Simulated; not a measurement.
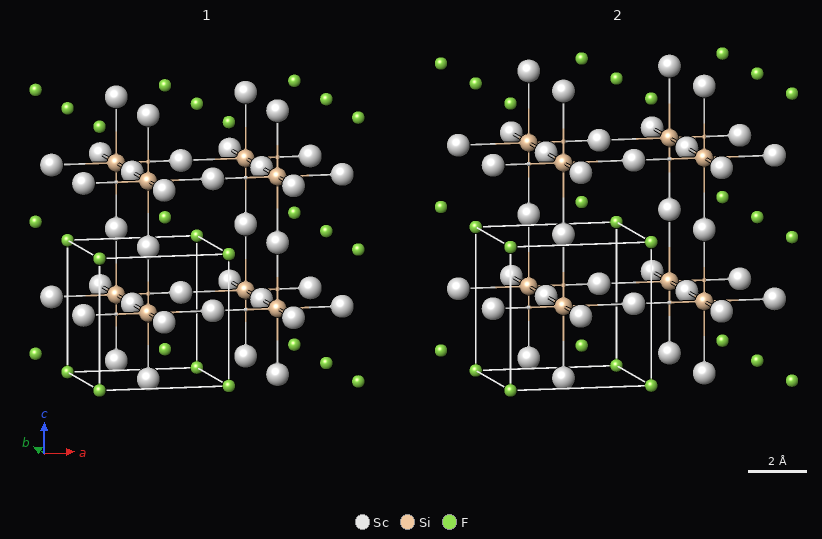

Two geometries of solid Sc$_{3}$SiF (a generated structure, set up in Pm-3m) (coarse preliminary run), drawn at one scale. One is the start of a relaxation, the other its converged end. A ball-and-stick model of the cell of the calculation, repeated 2 × 2 × 2 with one cell outlined, seen slightly off an axis.

Method: DFT PBE, scalar-relativistic, plane waves, PAW. Settings: plane-wave cutoff 420 eV; k-point mesh 4 × 4 × 4; occupations gaussian; smearing width 0.1 eV; no spin polarisation; cell and atoms relaxed; force threshold 0.04 eV/Å; at most 70 steps.

Which of the two is the end point?

Structure 2 is the relaxed one. No atom moves by more than 0.005 Å relative to the cell. The drawn cell changes as follows: a = b = c 4.648 → 5.057 Å (+8.8 %); the volume changes by +28.8 %. Near-neighbour distances that change, for instance: Sc–Sc 3.287 → 3.576 Å, Sc–Si 2.324 → 2.528 Å. The space group stays Pm-3m (No. 221). Over 4 accepted moves (6 points after the start) the energy falls by 295 meV per atom. All forces vanish by symmetry, so only the cell relaxes. Pressure: 19.71 GPa at the start and 0.17 GPa at the end. The SCF was repeated twice at an unchanged geometry on a basis and grid sized afresh for the cell, which shifted the energy by 16.7 meV per atom at most.

Time and hardware: the PBE cell relaxation behind this (5 atoms in its input) took 18 s of wall time on one thread of Intel Xeon at 2.7 GHz, with a peak memory of 0.41 GiB. Launch command: `dft run input.yaml --threads 1 --pin off --max-ram 2560MiB --backend cpu --events-out ev --progress --plain --runs-dir out`. The host was shared, and the program was a development build.
